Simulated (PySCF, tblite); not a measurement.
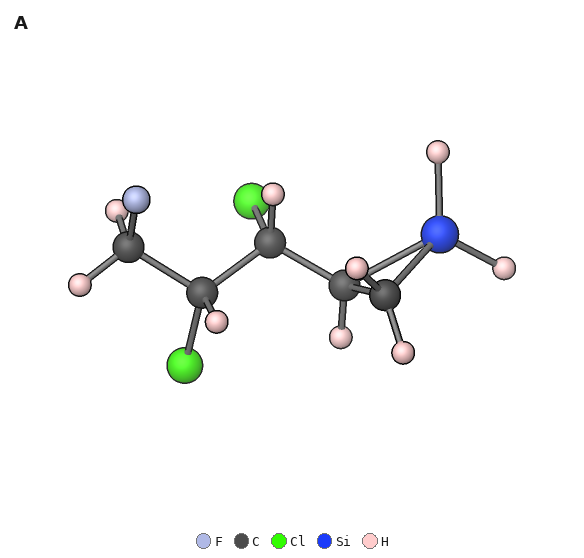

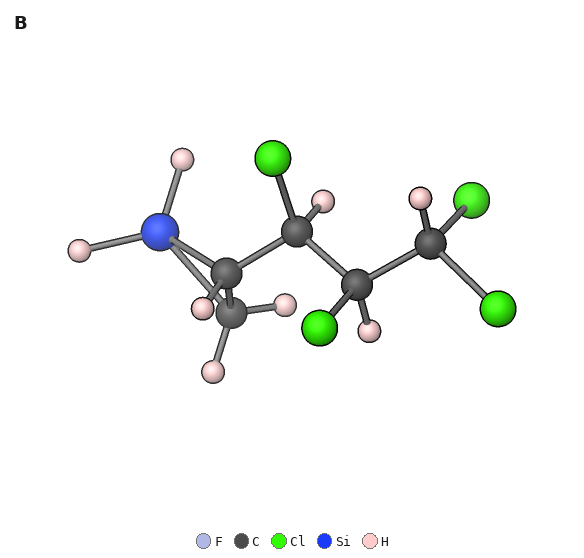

Two related species, optimised with GFN2-xTB; properties computed with PySCF 2.14.0. Both: charge 0, singlet.

Identify both.

Answer. A is C5H9Cl2FSi (FC[C@@H](Cl)[C@H](Cl)[C@@H]1C[SiH2]1), B is C5H8Cl4Si (ClC(Cl)[C@@H](Cl)[C@H](Cl)[C@@H]1C[SiH2]1).

Compare them. With PBE0/pcSseg-1: dipole moment (D), HOMO–LUMO gap (eV), HOMO energy (Kohn–Sham orbital) (eV), shielding of Si (ppm), Hirshfeld charge of Si (e), IAO charge of Si (e). With GFN2-xTB: mean Si–C length (Å), mean Si–H length (Å).

```csv
quantity,A,B
dipole moment (D),2.00,2.98
HOMO–LUMO gap (eV),7.23,7.18
HOMO energy (Kohn–Sham orbital) (eV),−7.24,−7.40
shielding of Si (ppm),491.7,491.2
Hirshfeld charge of Si (e),0.31,0.32
IAO charge of Si (e),0.64,0.65
mean Si–C length (Å),1.888,1.888
mean Si–H length (Å),1.449,1.449
```

Each is one conformer, and GFN2-xTB frequency runs at these geometries show minima.

The geometry is semi-empirical. Around Si such bond lengths and angles can be off by a tenth of an ångström or more and by several degrees, and values that hang on the shape move with them.

Wall times with 18 atoms in the input: PBE0/pcSseg-1 NMR shielding in PySCF (2 runs), 79 s to 1.9 min each. They ran on one thread of Arm Neoverse N1. The times give a sense of scale. The hosts were shared, so the times are rough.
